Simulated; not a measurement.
**Pd/1 ML Cr on Pd(111), fcc site, 2 substrate layers: which magnetic order is lowest**

Wanted: the moments of Pd/1 ML Cr on Pd(111), fcc site, 2 substrate layers and the energy of each order that was tried.

Method: PBE; plane-wave spin-polarised DFT, collinear, PAW, relaxation of atoms; PAW set soft_1.

## (1) The structure

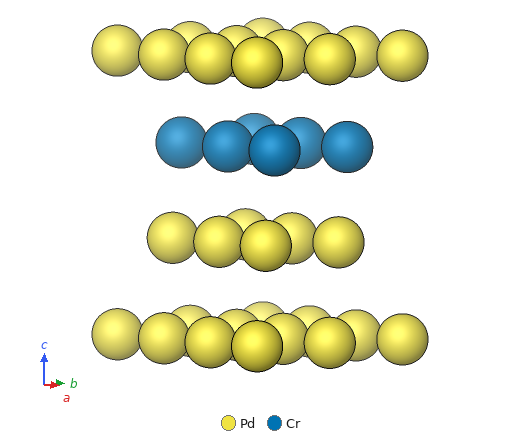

Start, viewed from the side, with the c axis up; palladium yellow, chromium blue. 3×2×1 cells are drawn. Some periodic images of atoms are drawn too.

The cell holds 4 atoms: 3 Pd and 1 Cr. Its edges and angles: a = 2.753 Å, b = 2.753 Å, c = 20.505 Å, α = 90.0°, β = 90.0°, γ = 120.0°. pseudomorphic film on a typed substrate lattice, hard-sphere layer spacings, unrelaxed, 14 A of vacuum. Vacuum lies along c.

Structure file:

```cif
data_structure
_symmetry_space_group_name_H-M 'P 1'
_symmetry_Int_Tables_number 1
_cell_length_a 2.7528
_cell_length_b 2.7528
_cell_length_c 20.5046
_cell_angle_alpha 90.000
_cell_angle_beta 90.000
_cell_angle_gamma 120.000
_cell_volume 134.56
loop_
_atom_site_label
_atom_site_type_symbol
_atom_site_fract_x
_atom_site_fract_y
_atom_site_fract_z
_atom_site_occupancy
Pd1 Pd 0.00000 0.00000 0.34139 1
Pd2 Pd 0.66667 0.33333 0.45100 1
Cr3 Cr 0.33333 0.66667 0.55481 1
Pd4 Pd 0.00000 0.00000 0.65861 1
```

## (2) A first, coarse relaxation

The free atoms are relaxed at fixed cell.

input.yaml reads:

```yaml
crystal:
  lattice:
    - [2.752767, 0.0, 0.0]
    - [-1.376383, 2.383966, 0.0]
    - [0.0, 0.0, 20.504602]
  atoms:
    - { symbol: Pd, position: [0.0, 0.0, 0.341387] }
    - { symbol: Pd, position: [0.666667, 0.333333, 0.451002] }
    - { symbol: Cr, position: [0.333333, 0.666667, 0.554808], spin: 2.5 }
    - { symbol: Pd, position: [0.0, 0.0, 0.658613] }
magnetization:
  spin_polarized: true
kpoints:
  mp_grid: { grid: [10, 10, 1] }
hamiltonian:
  xc: pbe
  pseudopotentials: { kind: paw, paw: { folder: soft_1 } }
scf:
  occupations: { method: fermi_dirac, width: 0.15 }
  lower_state_search: "off"
relax:
  adjacent_minimum: "off"
  f_tol: 0.05
  max_steps: 40
```

Run with:

```sh
$ dft run input.yaml --threads 4 --pin off --max-ram 8192MiB --backend cpu --events-out ev --progress --plain --runs-dir out
```

Numbers of over 12 decimals in the logs are rounded to 6 here.

What it wrote:

```text
Warning: the atoms were moved onto the symmetric positions of the space group found under crystal.symmetry.tolerance 1.0e-5 (fractional; no operation is sought that the atoms, as they stand in a round, miss by more than twice it, and no atom is moved by as much as it), and the run uses the moved positions. Before a round's move an operation carried an atom to 2.75e-6 Å from where it should land, the largest such dist [...]
band count auto-derived: 44 (N_el = 68.0; filled up to band 34; 43 by the electrons, moments and atoms)
Engine: dft, x86_64-unknown-linux-gnu
Pseudopotentials: kind: paw
Pseudopotential: Pd, paw, valence charge 18, recommended cutoff 420 eV (normal), soft_1/Pd.paw
Pseudopotential: Cr, paw, valence charge 14, recommended cutoff 420 eV (normal), soft_1/Cr.paw
Functional definition: PBE
  parameter kappa = 0.804
  parameter beta = 0.066725
  exchange = pbe_x(kappa = kappa, mu = beta*pi^2/3)
  correlation = pbe_c(beta = beta)
Crystal: 4 atoms, lattice volume = 134.562 Å³
Basis set: ecut = 420 eV, 2619 PW (Γ), exchange–correlation on 40×40×288 points (8 copies of the dense FFT grid, shifted against one another)
Bands: 44, of which v1, the nominal top of the filled ones, is band 34 counted from 1 (33 counted from 0)
Symmetry: 6 space group operations
Space group: P3m1 (ITA 156), of the structure as read, at distance tolerance 5.1e-5 Å
Magnetic group: BNS 156.49 (UNI 1279), of the structure as read, at distance tolerance 5.1e-5 Å
k-points: 14 of 100 (time reversal used)
Non-local potential: Pd, projectors of the file, l = 0: 2, l = 1: 2, l = 2: 2, l = 3: 1
Non-local potential: Cr, projectors of the file, l = 0: 3, l = 1: 2, l = 2: 3, l = 3: 1
PAW form: soft (Blöchl's): semilocal exchange-correlation on the pseudo side does not see the compensation charge
PAW one-centre angular grid: Pd, 590 points (default); XC on 64 Gauss nodes
PAW one-centre angular grid: Cr, 590 points (default); XC on 64 Gauss nodes
Initial density: superposition of atomic densities (neutral atoms: chi_scale 0, normalization atom)
Starting moments: Σ|m| = 2.5 μB on 1 of 4 sites
Initial wavefunctions: pseudopotential atomic-orbital guess
Functional: x = pbe(κ = 0.804, μ = 0.219515), c = pbe(β = 0.066725)
SCF iter   1: F=—  HF=-24301.644123 eV  |F-HF|=—  |Δ(HF+E_count)|=         —  Δρ=8.70e-2 (↑7.39e-2 ↓8.70e-2)  dr2=1.17e2  dr2_m=4.50e-1  M=1.990 μB ∫|m|=2.274 μB  β_m=0.30  ethr=3.10e-3  ⟨swp⟩=8.0  Hψ=5236  notcnv=0
preconditioner: auto → LDOS  [metal: Δε(μ)=0.012 eV  Ē_g=6.323 eV  σ=0.150 eV  W_gap=0.02  n_scr=14 (ndim 8)  ℏωp=19.2 eV  f_vac=0.530  D(μ)=7.08/eV (n_scr^D=86)]
spin=Collinear: LDOS preconditioning applied to the charge; magnetization (m = ρ↑ − ρ↓) channel mixes plain (no charge-response kernel on spin).
SCF iter   2: F=—  HF=-24296.737368 eV  |F-HF|=—  |Δ(HF+E_count)|=    4.91e0  Δρ=5.19e-2 (↑4.76e-2 ↓5.19e-2)  dr2=4.53e1  dr2_m=4.64e-2  M=2.253 μB ∫|m|=2.558 μB  β_m=1.00  ethr=3.10e-3  ⟨swp⟩=2.2  Hψ=2605  notcnv=0  defer=11
SCF iter   3: F=—  HF=-24295.568415 eV  |F-HF|=—  |Δ(HF+E_count)|=    1.17e0  Δρ=2.30e-2 (↑2.30e-2 ↓1.49e-2)  dr2=3.98e0  dr2_m=3.19e-2  M=2.309 μB ∫|m|=2.619 μB  β_m=1.00  ethr=3.10e-3  ⟨swp⟩=2.1  Hψ=2161  notcnv=0  defer=16
SCF iter   4: F=—  HF=-24295.440572 eV  |F-HF|=—  |Δ(HF+E_count)|=   1.28e-1  Δρ=5.85e-3 (↑4.01e-3 ↓5.85e-3)  dr2=2.11e-1  dr2_m=6.57e-3  M=2.244 μB ∫|m|=2.512 μB  β_m=0.30  ethr=3.10e-3  ⟨swp⟩=2.1  Hψ=1621  notcnv=0  defer=21
SCF iter   5: F=—  HF=-24295.447813 eV  |F-HF|=—  |Δ(HF+E_count)|=   7.24e-3  Δρ=4.65e-3 (↑4.65e-3 ↓2.70e-3)  dr2=4.47e-2  dr2_m=1.42e-2  M=2.204 μB ∫|m|=2.448 μB  β_m=0.30  ethr=3.11e-4  ⟨swp⟩=1.9  Hψ=1563  notcnv=0  defer=22
Mixer restart at iter 5: flushing history
spin-set hold released at iteration 5 (site moments contracting): the magnetisation degrees of freedom join the quasi-Newton model from the next iteration; the mixer history was flushed
SCF iter   6: F=—  HF=-24295.451359 eV  |F-HF|=—  |Δ(HF+E_count)|=   3.55e-3  Δρ=3.72e-3 (↑3.72e-3 ↓2.61e-3)  dr2=1.79e-2  dr2_m=1.12e-2  M=2.183 μB ∫|m|=2.423 μB  β_m=0.62  ethr=6.57e-5  ⟨swp⟩=1.7  Hψ=1474  notcnv=0  defer=22
SCF iter   7: F=—  HF=-24295.461732 eV  |F-HF|=—  |Δ(HF+E_count)|=   1.04e-2  Δρ=2.50e-3 (↑2.50e-3 ↓2.21e-3)  dr2=5.37e-4  dr2_m=6.77e-3  M=2.073 μB ∫|m|=2.292 μB  β_m=0.82  ethr=2.63e-5  ⟨swp⟩=2.0  Hψ=2129  notcnv=0  defer=22
SCF iter   8: F=—  HF=-24295.466083 eV  |F-HF|=—  |Δ(HF+E_count)|=   4.35e-3  Δρ=2.27e-3 (↑2.27e-3 ↓1.14e-3)  dr2=6.17e-3  dr2_m=3.45e-3  M=1.948 μB ∫|m|=2.148 μB  β_m=0.82  ethr=7.90e-7  ⟨swp⟩=3.0  Hψ=2627  notcnv=0  defer=22
SCF iter   9: F=—  HF=-24295.469161 eV  |F-HF|=—  |Δ(HF+E_count)|=   3.08e-3  Δρ=1.12e-3 (↑1.12e-3 ↓9.01e-4)  dr2=2.21e-3  dr2_m=9.64e-4  M=1.825 μB ∫|m|=2.011 μB  β_m=0.79  ethr=7.90e-7  ⟨swp⟩=2.8  Hψ=2452  notcnv=0  defer=22
SCF iter  10: F=—  HF=-24295.470188 eV  |F-HF|=—  |Δ(HF+E_count)|=   1.03e-3  Δρ=7.14e-4 (↑7.14e-4 ↓4.84e-4)  dr2=9.46e-4  dr2_m=3.65e-4  M=1.735 μB ∫|m|=1.912 μB  β_m=0.67  ethr=7.90e-7  ⟨swp⟩=3.0  Hψ=2506  notcnv=0  defer=22
SCF iter  11: F=—  HF=-24295.470544 eV  |F-HF|=—  |Δ(HF+E_count)|=   3.56e-4  Δρ=2.27e-4 (↑2.27e-4 ↓1.57e-4)  dr2=9.51e-5  dr2_m=3.63e-5  M=1.651 μB ∫|m|=1.818 μB  β_m=0.70  ethr=7.90e-7  ⟨swp⟩=2.4  Hψ=2261  notcnv=0  defer=22
SCF iter  12: F=—  HF=-24295.470621 eV  |F-HF|=—  |Δ(HF+E_count)|=   7.75e-5  Δρ=1.44e-4 (↑1.44e-4 ↓1.04e-4)  dr2=2.40e-5  dr2_m=1.63e-5  M=1.630 μB ∫|m|=1.795 μB  β_m=0.85  ethr=9.19e-8  ⟨swp⟩=5.0  Hψ=4191  notcnv=0
SCF iter  13: F=-24295.470662 eV  HF=-24295.470673 eV  |F-HF|=1.03e-5  |Δ(HF+E_count)|=   5.13e-5  Δρ=7.95e-5 (↑7.95e-5 ↓5.50e-5)  dr2=1.58e-5  dr2_m=2.64e-6  M=1.609 μB ∫|m|=1.774 μB  ethr=3.53e-8  ⟨swp⟩=4.1  Hψ=3819  notcnv=0
SCF 1 converged in 13 iterations: F = -24295.470662 eV  dr2 = 1.58e-5
[...]
relax step   1: F+E_penalty+E_count = -24295.47066240 eV  Δ(F+E_penalty+E_count) = +0.000e0 eV  max|allowed force component| = 9.356e-1 eV/Å  Δτ_max = 0.0000 Å  (13 SCF iters, dr2 threshold 6.25e-5 eV, accepted)
[...]
relax step   2: F+E_penalty+E_count = -24295.51590397 eV  Δ(F+E_penalty+E_count) = -4.524e-2 eV  max|allowed force component| = 1.915e-1 eV/Å  Δτ_max = 0.0878 Å  (10 SCF iters, dr2 threshold 5.47e-5 eV, accepted)
[...]
relax step   3: F+E_penalty+E_count = -24295.52036679 eV  Δ(F+E_penalty+E_count) = -4.463e-3 eV  max|allowed force component| = 4.610e-2 eV/Å  Δτ_max = 0.0431 Å  (12 SCF iters, accepted)
SCF converged after 12 iterations
Magnetization: 1.4076 μB (34.7038 up, 33.2962 down)
Absolute magnetization: 1.5527 μB (∫|ρ↑−ρ↓|, with the PAW one-centre terms)
Spin contamination: 0.1378 ħ² per cell (⟨S²⟩ above its minimum at these occupations)
Per-site moments (μB) at R_I (Å): [(-0.033802, 1.135516), (0.039531, 1.070640), (1.215923, 1.070640), (0.084799, 1.078777)]
Free energy (F): -24295.520367 eV
Harris-Foulkes:  -24295.520367 eV  (|F-HF|=2.18e-9)
Internal energy: -24295.135585 eV  (E = F + TS)
E sigma→0 (E₀):  -24295.327976 eV
Entropy (-TS):   -0.384781 eV (-96.195 meV/atom)
Fermi energy:    5.418306 eV
--- Per-component energies (eV) ---
  E_band       = -1532.466685
  E_kinetic    = 1646.459922
  E_local      = -80420.651412  (includes V_loc(G=0)·N_el)
  E_nonlocal   = 1155.051619
  E_hartree    = 39154.469395
  E_xc         = -529.525007
  E_vxc        = -670.281338  (∫ρ·V_xc dr)
  E_paw        = -12652.335856  (= ΣΔE_a)
  E_vpaw       = -1551.981204  (= ΣTr[D̂ρ^β])
  E_aug_tail   = 0.001513  (compensation charges beyond the density's cutoff)
  E_ewald      = 27351.394240
  E_smearing   = -0.384781  (= −TS)
  E_closure    = -0.000000  (closes the sum)
  Σ components = -24295.520367   (vs F -24295.520367, Δ=0.00e0)
--- Forces (eV/Å), atoms counted from 1 ---
  atom   1  Pd    -0.00000000    -0.00000000    -0.04609986
  atom   2  Pd     0.00000000     0.00000000     0.03763569
  atom   3  Cr     0.00000000     0.00000000    -0.00098856
  atom   4  Pd    -0.00000000    -0.00000000     0.00945688
  max |Σ_I F_I| component: 4.14e-6 eV/Å
--- Relaxed structure (3 steps of the walk, 3 accepted, 0 SCFs on fresh bases) ---
  F+E_penalty+E_count = -24295.52036679 eV   max|allowed force component| = 4.610e-2 eV/Å
  atoms:
    - { symbol: Pd, position: [0, 0, 0.340485] }
    - { symbol: Pd, position: [0.666667, 0.333333, 0.454629] }
    - { symbol: Cr, position: [0.333333, 0.666667, 0.554704] }
    - { symbol: Pd, position: [0, 0, 0.655993] }
```

Run time: 15 s. Hardware: 4 threads of Intel Xeon Platinum 8488C (Sapphire Rapids), shared host; peak memory 0.56 GiB; 35 s of CPU time.

Step by step:

```tsv
step	energy less that of the first step (eV)	largest force component (eV/Å)
1	0.0000	0.9356
2	-0.0452	0.1915
3	-0.0497	0.0461
```

The run keeps the 6 symmetry operations that it works with, so distortions that break them were not tested.

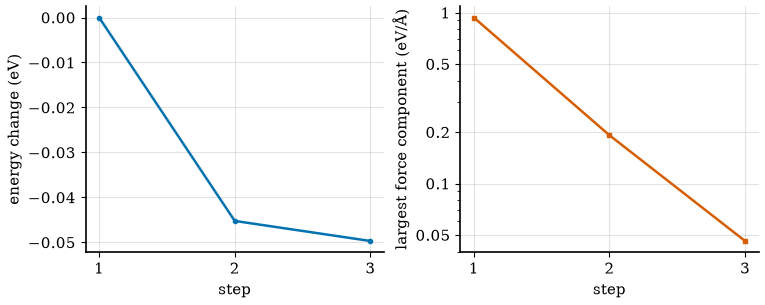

Energy and largest force along the relaxation.

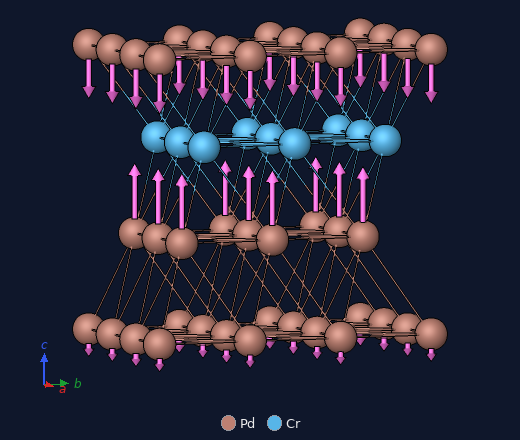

Displacements in the relaxation, exaggerated; the longest in the cell stands for 0.07 Å. 3×3×1 cells are drawn. Some periodic images of atoms are drawn too.

The atoms that moved most (Å):

```tsv
atom	dx	dy	dz	length
Pd2	0.000	0.000	0.074	0.074
Pd4	0.000	0.000	-0.054	0.054
Pd1	0.000	0.000	-0.019	0.019
```

Final coordinates:

```xyz
4
Lattice="2.7528 0.0000 0.0000 -1.3764 2.3840 0.0000 0.0000 0.0000 20.5046" Properties=species:S:1:pos:R:3
Pd    0.0000    0.0000    6.9815
Pd    1.3764    0.7947    9.3220
Cr    0.0000    1.5893   11.3740
Pd    0.0000    0.0000   13.4509
```

The relaxation ends 12 meV an atom lower, with a largest force component of 0.046 eV/Å.

## (3) Relaxation

The relaxation goes on from the geometry reached so far.

input.yaml, the sections that differ from step 2:

```yaml
crystal:
  lattice:
    - [2.75276691, -2.9e-07, 0.0]
    - [-1.37638321, 2.38396622, 0.0]
    - [0.0, 0.0, 20.504602]
  atoms:
    - { symbol: Pd, position: [0.0, 0.0, 0.3404845] }
    - { symbol: Pd, position: [0.66666667, 0.33333333, 0.45462913] }
    - { symbol: Cr, position: [0.33333333, 0.66666667, 0.55470383], spin: 2.5 }
    - { symbol: Pd, position: [0.0, 0.0, 0.65599254] }
kpoints:
  mp_grid: { grid: [14, 14, 1] }
relax:
  adjacent_minimum: "off"
  f_tol: 0.01
  max_steps: 60
# magnetization, hamiltonian, scf: as in step 2
```

What it wrote:

```text
[...]
Crystal: 4 atoms, lattice volume = 134.562 Å³
Basis set: ecut = 420 eV, 2619 PW (Γ), exchange–correlation on 40×40×288 points (8 copies of the dense FFT grid, shifted against one another)
Bands: 44, of which v1, the nominal top of the filled ones, is band 34 counted from 1 (33 counted from 0)
Symmetry: 6 space group operations
[...]
k-points: 24 of 196 (time reversal used)
[...]
Starting moments: Σ|m| = 2.5 μB on 1 of 4 sites
[...]
SCF iter   1: F=—  HF=-24301.586036 eV  |F-HF|=—  |Δ(HF+E_count)|=         —  Δρ=8.59e-2 (↑7.24e-2 ↓8.59e-2)  dr2=1.08e2  dr2_m=5.15e-1  M=1.935 μB ∫|m|=2.195 μB  β_m=0.30  ethr=3.10e-3  ⟨swp⟩=9.1  Hψ=9216  notcnv=0
[...]
SCF iter  22: F=—  HF=-24295.516293 eV  |F-HF|=—  |Δ(HF+E_count)|=   4.52e-4  Δρ=1.99e-3 (↑1.99e-3 ↓1.18e-3)  dr2=2.09e-3  dr2_m=3.00e-3  M=1.789 μB ∫|m|=1.990 μB  β_m=0.30  ethr=1.64e-8  ⟨swp⟩=2.4  Hψ=3216  notcnv=0  defer=34
[...]
spin-set hold released at iteration 22 (site moments' squared step at or under half its running peak, from the soft ceiling on): the magnetisation degrees of freedom join the quasi-Newton model from the next iteration; the mixer history was flushed
SCF iter  23: F=—  HF=-24295.516580 eV  |F-HF|=—  |Δ(HF+E_count)|=   2.88e-4  Δρ=1.69e-3 (↑1.69e-3 ↓1.16e-3)  dr2=1.30e-3  dr2_m=2.45e-3  M=1.776 μB ∫|m|=1.976 μB  β_m=0.35  ethr=1.64e-8  ⟨swp⟩=2.9  Hψ=4213  notcnv=0  defer=34
[...]
SCF iter  33: F=-24295.520458 eV  HF=-24295.520458 eV  |F-HF|=1.05e-7  |Δ(HF+E_count)|=   1.22e-7  Δρ=9.55e-6 (↑9.55e-6 ↓3.30e-6)  dr2=1.60e-7  dr2_m=2.74e-8  M=1.435 μB ∫|m|=1.597 μB  ethr=1.88e-9  ⟨swp⟩=2.0  Hψ=6781  notcnv=0
SCF 1 converged in 33 iterations: F = -24295.520458 eV  dr2 = 1.60e-7
[...]
relax step   1: F+E_penalty+E_count = -24295.52045822 eV  Δ(F+E_penalty+E_count) = +0.000e0 eV  max|allowed force component| = 3.897e-2 eV/Å  Δτ_max = 0.0000 Å  (33 SCF iters, dr2 threshold 2.50e-6 eV, accepted)
[...]
relax step   2: F+E_penalty+E_count = -24295.52062598 eV  Δ(F+E_penalty+E_count) = -1.678e-4 eV  max|allowed force component| = 3.070e-2 eV/Å  Δτ_max = 0.0137 Å  (11 SCF iters, accepted)
[...]
relax step   3: F+E_penalty+E_count = -24295.52073384 eV  Δ(F+E_penalty+E_count) = -1.079e-4 eV  max|allowed force component| = 1.188e-3 eV/Å  Δτ_max = 0.0053 Å  (9 SCF iters, accepted)
SCF converged after 9 iterations
Magnetization: 1.4502 μB (34.7251 up, 33.2749 down)
Absolute magnetization: 1.6235 μB (∫|ρ↑−ρ↓|, with the PAW one-centre terms)
[...]
Per-site moments (μB) at R_I (Å): [(-0.048805, 1.135516), (0.043108, 1.071517), (1.252825, 1.071517), (0.094702, 1.080680)]
Free energy (F): -24295.520734 eV
[...]
Internal energy: -24295.135420 eV  (E = F + TS)
E sigma→0 (E₀):  -24295.328077 eV
Entropy (-TS):   -0.385314 eV (-96.328 meV/atom)
Fermi energy:    5.428125 eV
[...]
--- Forces (eV/Å), atoms counted from 1 ---
  atom   1  Pd    -0.00000000    -0.00000000     0.00001162
  atom   2  Pd     0.00000000     0.00000000    -0.00021816
  atom   3  Cr    -0.00000000    -0.00000000    -0.00091522
  atom   4  Pd     0.00000000     0.00000000     0.00121033
  max |Σ_I F_I| component: 8.86e-5 eV/Å
--- Relaxed structure (3 steps of the walk, 3 accepted, 0 SCFs on fresh bases) ---
  F+E_penalty+E_count = -24295.52073384 eV   max|allowed force component| = 1.188e-3 eV/Å
  atoms:
    - { symbol: Pd, position: [1.1221511589012042e-19, 2.2443023178024055e-19, 0.340077] }
    - { symbol: Pd, position: [0.666667, 0.333333, 0.454583] }
    - { symbol: Cr, position: [0.333333, 0.666667, 0.554789] }
    - { symbol: Pd, position: [-1.0148823822605007e-19, -2.0297647645209904e-19, 0.656361] }
```

Run time: 21 s. Hardware: 4 threads; peak memory 0.63 GiB; 80 s of CPU time.

Step by step:

```tsv
step	energy less that of the first step (eV)	largest force component (eV/Å)
1	0.0000	0.0390
2	-0.0002	0.0307
3	-0.0003	0.0012
```

Forces are held to the 6 operations that the run works with; a distortion that breaks them can't arise in this run.

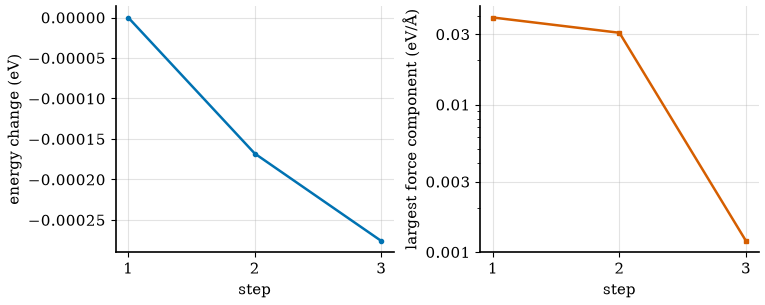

Energy and largest force along the relaxation.

Final coordinates:

```xyz
4
Lattice="2.7528 0.0000 0.0000 -1.3764 2.3840 0.0000 0.0000 0.0000 20.5046" Properties=species:S:1:pos:R:3
Pd    0.0000    0.0000    6.9732
Pd    1.3764    0.7947    9.3210
Cr    0.0000    1.5893   11.3757
Pd    0.0000    0.0000   13.4584
```

(Part 1 of 2 ends here.)

[Logs and program files are shortened in this print: banners, set-up blocks, solver, clock and traceback lines can be left out without a mark of their own.]

[Logs are printed without paths, hosts, clocks, repeated set-up lines and the standing remarks that a program may print on its own settings, such as how far it seeks lower states.]

[Hosts, paths, dates, database ids (printed as entryN), source tags and the programs' standing remarks are cut or masked in the printed files.]

[Where a cell is said to come from a database of computed structures, the database is the Materials Project.]
